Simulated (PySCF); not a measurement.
NMR shielding calculation, with input and output: C$_{5}$H$_{8}$OPSi (charge −1)

- system: C$_{5}$H$_{8}$OPSi, charge −1
- method: GIAO OPBE/IGLO-II NMR shielding, non-relativistic, gas phase (PySCF 2.14.0)

The geometry comes from this level: GFN2-xTB. Figures and captions count atoms from 1; the log counts them from 0 in places.

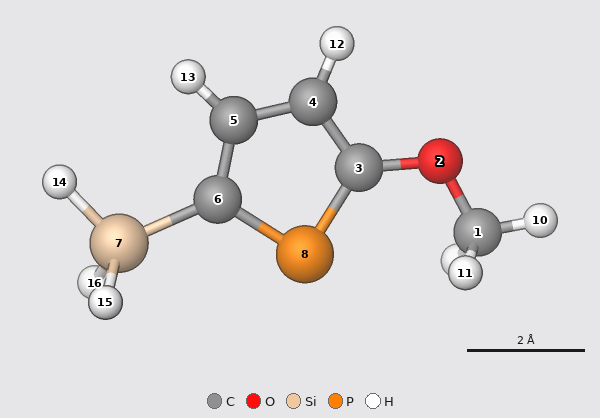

**Figure 1.** The structure (ball-and-stick view, seen at a tilt; atoms are numbered from 1 in the order of the input). Bond lengths as drawn: C–C 1.39 Å, C–H 1.08 to 1.10 Å, C–O 1.39 Å, C–P 1.75 to 1.77 Å, C–Si 1.85 Å and H–Si 1.48 Å.

### Key numbers

- outcome: converged
- total energy: −901.256945 hartree
- HOMO: 0.19 eV
- LUMO: 4.12 eV
- isotropic shielding, C: 6.3 to 131.5 ppm
- isotropic shielding, O: 228.5 ppm
- isotropic shielding, Si: 441.7 ppm
- isotropic shielding, P: 315.2 ppm
- isotropic shielding, H: 25.4 to 28.4 ppm
- hardware: 1 CPU thread, shared host
- wall time: 46 s
- peak memory: 0.89 GiB

### Notes

Settings chosen away from the usual ones: OPBE/IGLO-II. The highest filled orbital lies above zero: either the extra electron isn't bound at this level, or the self-interaction error of the functional lifts the level.

### Input file
```
{"job": {"kind": "nmr", "xc": "OPBE", "basis": "IGLO-II", "pop": true}, "charge": -1, "multiplicity": 1}
C     -3.159723     0.255183    -0.496343
O     -2.441332    -0.742594     0.152308
C     -1.068302    -0.511943     0.176753
C     -0.211492    -1.420232     0.776622
C      1.117609    -1.015782     0.697479
C      1.305846     0.194759     0.043629
Si     2.938608     1.005943    -0.242281
P     -0.240002     0.871438    -0.503595
H     -2.839002     0.357930    -1.542828
H     -4.215914    -0.024089    -0.456831
H     -3.012334     1.230433    -0.010791
H     -0.558099    -2.330287     1.246239
H      1.940551    -1.591163     1.105533
H      4.017628     0.206524     0.378891
H      3.082440     2.364864     0.324336
H      3.335920     1.157961    -1.660533
```

The first line tells a small driver script what to run in PySCF; the rest is the geometry in Å.

Command:
```bash
OMP_NUM_THREADS=1 python <driver script> task.json out
```

### The program's output
```
coarse grid: 14728 points
cycle   1  E = -901.0662152056  dE =  9.414e-01  |g| = 7.902e-01  |ddm| = 3.609e+00
cycle   2  E = -900.5110470945  dE =  5.552e-01  |g| = 1.618e+00  |ddm| = 4.149e+00
cycle   3  E = -901.2131362357  dE = -7.021e-01  |g| = 2.473e-01  |ddm| = 3.421e+00
cycle   4  E = -901.2259718195  dE = -1.284e-02  |g| = 1.674e-01  |ddm| = 5.417e-01
cycle   5  E = -901.2335092665  dE = -7.537e-03  |g| = 6.457e-02  |ddm| = 2.244e-01
cycle   6  E = -901.2344322166  dE = -9.230e-04  |g| = 2.499e-02  |ddm| = 7.970e-02
cycle   7  E = -901.2345945776  dE = -1.624e-04  |g| = 1.077e-02  |ddm| = 3.811e-02
cycle   8  E = -901.2346236049  dE = -2.903e-05  |g| = 2.372e-03  |ddm| = 1.152e-02
cycle   9  E = -901.2346249849  dE = -1.380e-06  |g| = 7.036e-04  |ddm| = 2.858e-03
final grid: 134080 points
cycle  10  E = -901.2568079842  dE = -3.937e-04  |g| = 2.702e-02  |ddm| = 7.753e-02
cycle  11  E = -901.2563111575  dE =  4.968e-04  |g| = 5.390e-02  |ddm| = 6.305e-02
cycle  12  E = -901.2569294166  dE = -6.183e-04  |g| = 7.219e-03  |ddm| = 5.101e-02
cycle  13  E = -901.2569426351  dE = -1.322e-05  |g| = 2.917e-03  |ddm| = 1.109e-02
cycle  14  E = -901.2569446878  dE = -2.053e-06  |g| = 8.566e-04  |ddm| = 3.377e-03
cycle  15  E = -901.2569448674  dE = -1.796e-07  |g| = 2.367e-04  |ddm| = 1.104e-03
cycle  16  E = -901.2569448760  dE = -8.577e-09  |g| = 1.599e-04  |ddm| = 3.950e-04
cycle  17  E = -901.2569448834  dE = -7.458e-09  |g| = 3.173e-05  |ddm| = 2.141e-04
cycle  18  E = -901.2569448837  dE = -2.926e-10  |g| = 9.763e-06  |ddm| = 4.824e-05
```

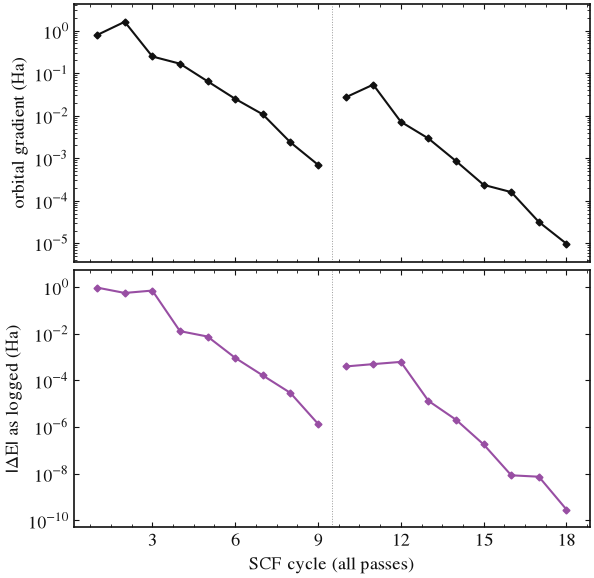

**Figure 2.** Convergence of the self-consistent field: orbital gradient and size of the energy change against the SCF cycle. The dotted line marks the change from a coarse to the final integration grid. The first 9 cycles use a coarse grid, the final grid takes over at cycle 10, and the field converges after 18 cycles in all.

```
converged SCF energy = -901.2569448837

GIAO shielding tensors (ppm)
atom      isotropic    diamagn.    paramagn.     s11        s22        s33       span
  0 C      131.478     244.675    -113.197    105.176    105.479    183.778     78.602
  1 O      228.451     386.225    -157.774    105.296    284.874    295.184    189.888
  2 C        6.300     257.601    -251.302    -75.273     24.686     69.486    144.759
  3 C       90.402     250.627    -160.225     35.535     85.827    149.844    114.309
  4 C       70.847     248.118    -177.271     -5.787     71.257    147.070    152.857
  5 C       96.001     252.960    -156.960      7.210    105.874    174.918    167.708
  6 Si     441.742     884.871    -443.129    393.625    426.391    505.210    111.586
  7 P      315.189     975.115    -659.926    188.285    278.943    478.340    290.055
  8 H       28.032      30.360      -2.328     24.536     26.858     32.702      8.165
  9 H       28.374      29.554      -1.180     24.091     26.942     34.091     10.000
 10 H       28.011      30.351      -2.340     24.468     26.887     32.678      8.210
 11 H       25.758      32.650      -6.891     23.278     25.977     28.020      4.742
 12 H       25.449      32.236      -6.787     22.273     25.096     28.978      6.705
 13 H       27.309      30.060      -2.751     24.359     25.813     31.754      7.395
 14 H       26.897      29.719      -2.822     23.369     25.064     32.258      8.889
 15 H       26.857      29.679      -2.822     23.374     24.877     32.320      8.946
```

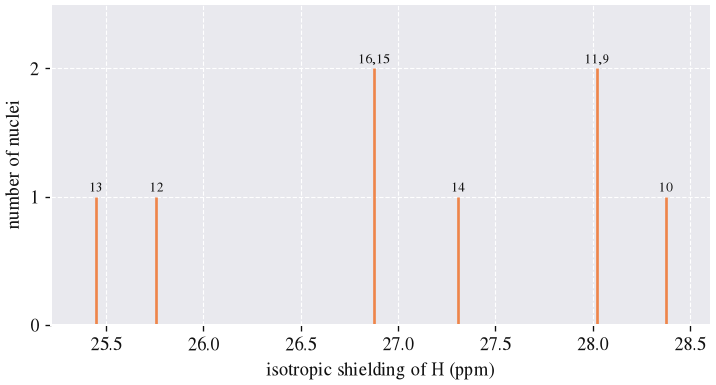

**Figure 3.** Isotropic shieldings of the hydrogen nuclei in this fixed geometry, labelled by atom number; shielding grows to the right, so chemical shift grows to the left. The least shielded is H13 (25.4 ppm), the most shielded H10 (28.4 ppm).

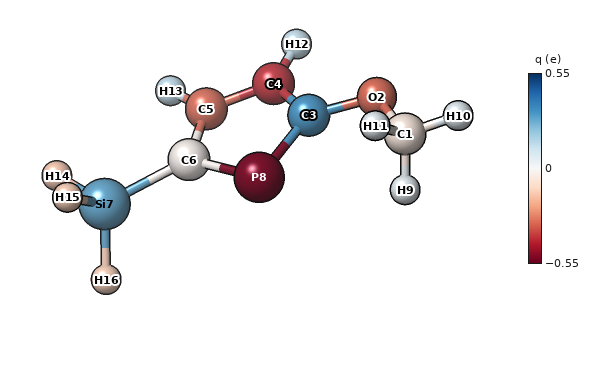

**Figure 4.** ESP-fitted charges, as the colour of each atom (ball-and-stick view, seen at a tilt; atoms are numbered from 1 in the order of the input). By element: C −0.41 to +0.34, O −0.32, Si +0.29, P −0.52 and H −0.16 to +0.15 e.

Hardware used: one thread of Arm Neoverse V2. The machine was shared with other jobs.
